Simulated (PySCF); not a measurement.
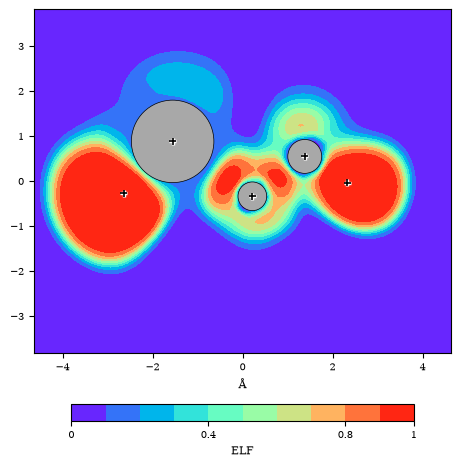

The electron localisation function on a plane through atoms (crosses mark nuclei in the plane; grey discs cover the cores).

All numbers below come from PBE0/def2-SVPD, SCF density, gas phase (PySCF).

Candidates:
A. C₂H₈O₂Ti (SMILES [H][Ti]([H])([O]C)[O]C)
B. C₃H₁₂GaN (SMILES [H][Ga]([H])([H])<-[N](C)(C)C)

**Which system is this?**

Candidate B: C₃H₁₂GaN on the plane of atoms N2, C4 and H11, which holds Ga, N, C and H. C–N (1.46 Å): the ELF peaks at about 0.95 between the atoms (a covalent bond). Ga–N (2.15 Å): the ELF peaks at about 0.95 in the valence shell of N, 0.6 Å from its nucleus, and is about 0.35 at the midpoint.

Of two timed runs behind this (TDDFT PBE0/def2-SVPD; inputs of 13 to 17 atoms), the shorter took 95 s of wall time and the longer 2.2 min, on one thread of Intel Xeon at 2.5 GHz. The hosts were shared with other jobs, which can slow a run.
